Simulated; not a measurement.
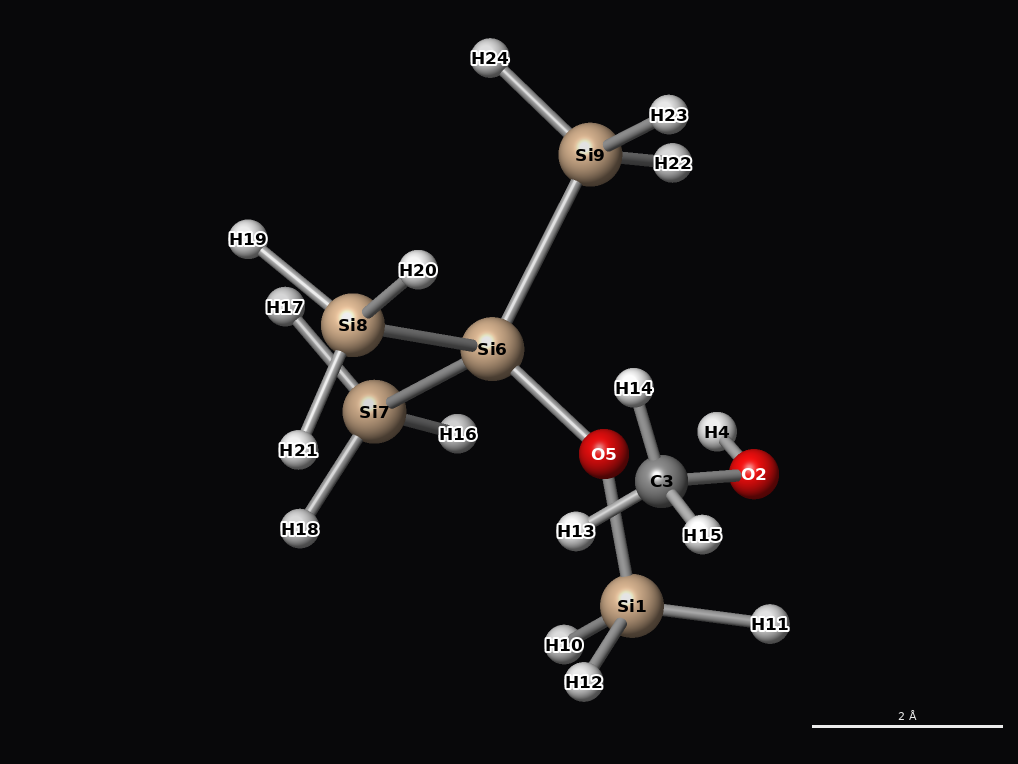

The atoms are numbered. The geometry was computed by an optimisation with PBE0-D4/def2-TZVP. No frequency run is at hand to confirm it as a minimum.

Describe the coordination of atom 9.

Answer. Si9 has 4 neighbours (Si6 at 2.34, H22 at 1.49, H23 at 1.49, H24 at 1.49 Å); the arrangement is tetrahedral.

How are the neighbours of atom 2 arranged?

Answer. O2 has 2 neighbours (C3 at 1.41, H4 at 0.96 Å); the arrangement is bent.

What is the geometry at Si6?

Answer. Si6 has 4 neighbours (O5 at 1.66, Si7 at 2.35, Si8 at 2.35, Si9 at 2.34 Å); the arrangement is tetrahedral.

What is the geometry at C3?

Answer. C3 has 4 neighbours (O2 at 1.41, H13 at 1.10, H14 at 1.10, H15 at 1.09 Å); the arrangement is tetrahedral.

What is the dihedral angle Si1–O5–Si6–Si8?

Answer. 98° in size, that is about perpendicular.

The PBE0-D4/def2-TZVP run behind this (24 atoms in its input) took 3.8 min on one NVIDIA H100 GPU, with 4 threads of AMD EPYC 7R13. The host and GPU were shared, and the program was a development build.
